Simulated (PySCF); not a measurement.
# C$_{13}$H$_{16}$O$_{2}$ (SMILES O=C(OC1CCCCC1)c1ccccc1): what the fields show

The calculation's input:

```
{"job": {"xc": "KT2", "basis": "6-31G*", "kind": "nmr", "pop": true}, "charge": 0, "multiplicity": 1}
O      0.673682     1.909071    -0.758213
C      1.037123     0.890365    -0.219100
O      0.202971    -0.004929     0.318497
C     -1.201113     0.271074     0.232010
C     -1.753150    -0.210647    -1.109136
C     -3.261885     0.005244    -1.165709
C     -3.950700    -0.712931    -0.009302
C     -3.395808    -0.223921     1.325127
C     -1.887497    -0.444033     1.390524
C      2.461177     0.496057    -0.073371
C      2.840248    -0.669109     0.587341
C      4.179960    -0.993335     0.693967
C      5.144622    -0.162885     0.145187
C      4.770858     0.998271    -0.512756
C      3.433710     1.328358    -0.621999
H     -1.340987     1.357145     0.313065
H     -1.260500     0.334679    -1.916192
H     -1.521538    -1.272538    -1.221377
H     -3.474865     1.074731    -1.107624
H     -3.647226    -0.362965    -2.118146
H     -5.027053    -0.536120    -0.050503
H     -3.783587    -1.788583    -0.098745
H     -3.611650     0.840750     1.438925
H     -3.878037    -0.753940     2.148480
H     -1.486947    -0.073651     2.335897
H     -1.662374    -1.510264     1.322993
H      2.082932    -1.309220     1.011974
H      4.475458    -1.897040     1.206531
H      6.189887    -0.421556     0.231109
H      5.523470     1.644219    -0.939863
H      3.116796     2.227191    -1.129010
```

Run with:

```sh
OMP_NUM_THREADS=1 python ens_run.py task.json out
```

Geometry: GFN2-xTB.

Theory: KT2/6-31G*, SCF density, gas phase, non-relativistic in PySCF.

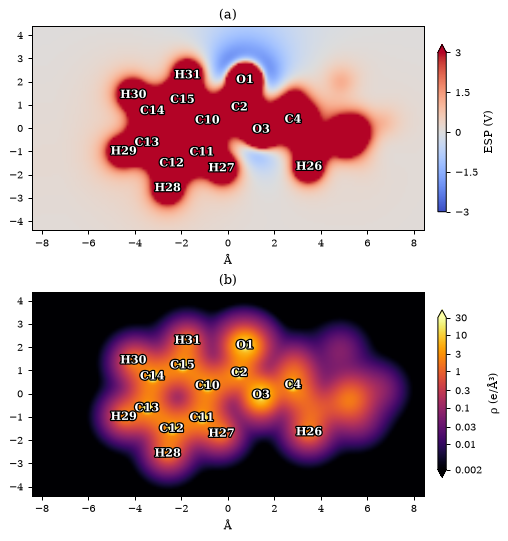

Figure 1. (a) molecular electrostatic potential; (b) electron density on the plane of atoms C10, C11 and C12.

> What does the map show?

Atoms in the plane: O, C and H.
C–O (1.21 Å): ρ is about 3.3 e/Å³ halfway.
C–C (1.38 Å): ρ is about 2.1 e/Å³ halfway.
C–H (1.08 Å): ρ at the midpoint is about 2 e/Å³.
C–O (1.34 Å): ρ is about 2.5 e/Å³ halfway.
C–C (1.48 Å): the density is about 1.8 e/Å³ at the midpoint.
In this plane, outside the dense part of the molecule, the potential is most negative (−1.9 V) near O1.

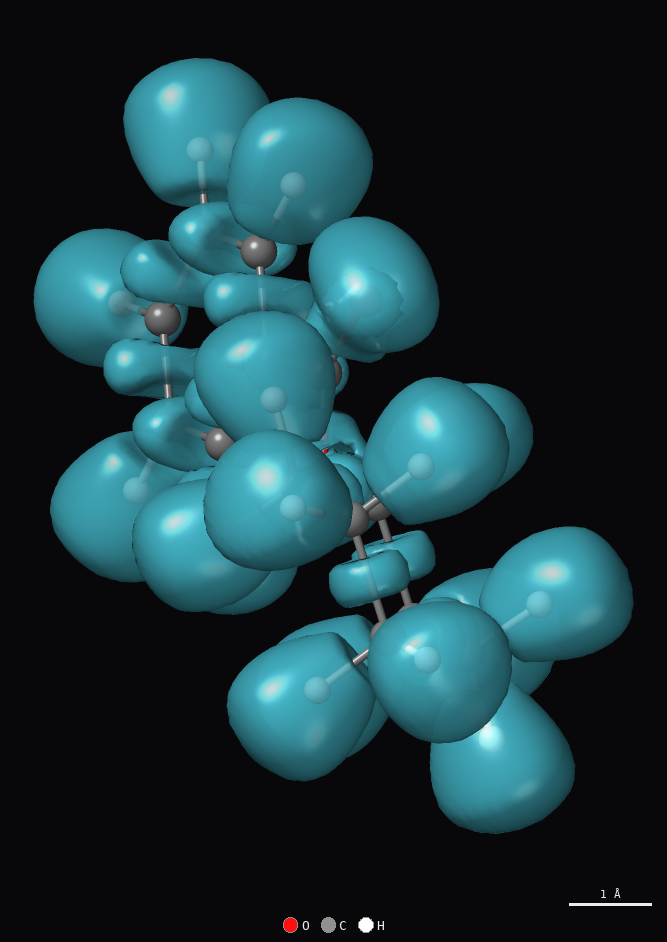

Figure 2. Isosurface of the electron localisation function at 0.75 (cyan), seen at an oblique angle. Only the valence region is drawn (cores and ρ < 0.01 e/Å³ removed).

> Describe the localisation domains.

The surface consists of 13 regions between bonded C–C atoms (shared pairs), 16 regions around hydrogen nuclei and two regions on O in which the atom's valence shell and bonds are merged. Along the contacts the grid gives the following. C–O (1.21 Å): the ELF peaks at about 0.85 between the atoms; a multiple bond. C–C (1.38 Å): the ELF peaks at about 0.95 between the atoms: localised, covalent bonding.

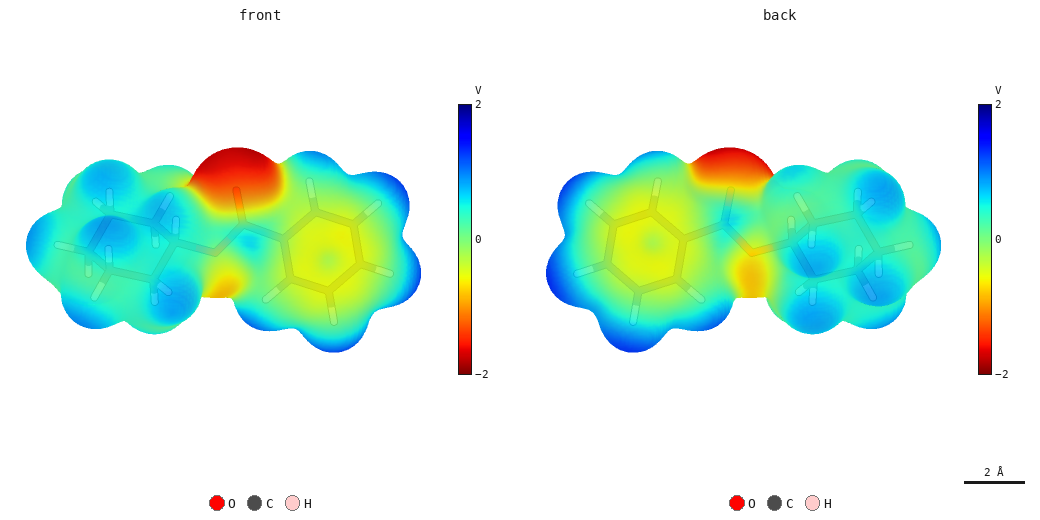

Figure 3. The electrostatic potential painted on the density surface at 0.004 e/bohr³, seen from the front and from behind; red is negative and blue positive.

> Which sites attract a positive test charge, and which a negative one?

A positive charge is drawn to the negative regions and a negative charge to the positive ones. The most negative region (about −1.7 V) lies over O1, the most positive (about +1.3 V) over H28, H29 and H30. O1 is a likely acceptor of a hydrogen bond.

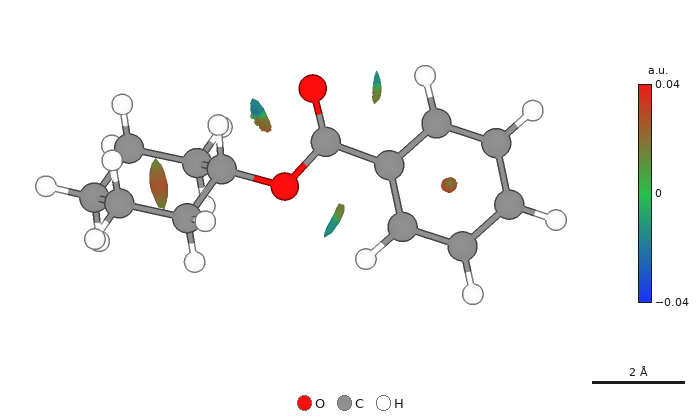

Figure 4. Non-covalent interaction (NCI) plot: the surface where the reduced density gradient is 0.5, for densities under 0.05 a.u., coloured by sign(λ₂)ρ; seen at a tilt.

> Identify the weak interactions.

- Between H16 and C4 on one side and O1 and C2 on the other: a weak contact, attractive (blue-green) on one side and crowded (olive to red) on the other
- Between H27 and C11 on one side and O3 and C2 on the other: a weak contact, attractive (blue-green) on one side and crowded (olive to red) on the other
- Between H31 and C15 on one side and O1 and C2 on the other: a weak contact, attractive (blue-green) on one side and crowded (olive to red) on the other
- Near H17, O1 and C5: mostly steric crowding (olive to red)
- Inside the ring or cage of C4, C5, C6, C7, C8 and C9: steric crowding (red)
- Inside the ring or cage of C10, C11, C12, C13, C14 and C15: steric crowding (red)

Timing: the KT2/6-31G* NMR shielding run behind this (31 atoms in its input) took 1.9 min of wall time on one thread of Arm Neoverse V2, with a peak memory of 0.98 GiB. The host was shared with other jobs, which can slow a run.
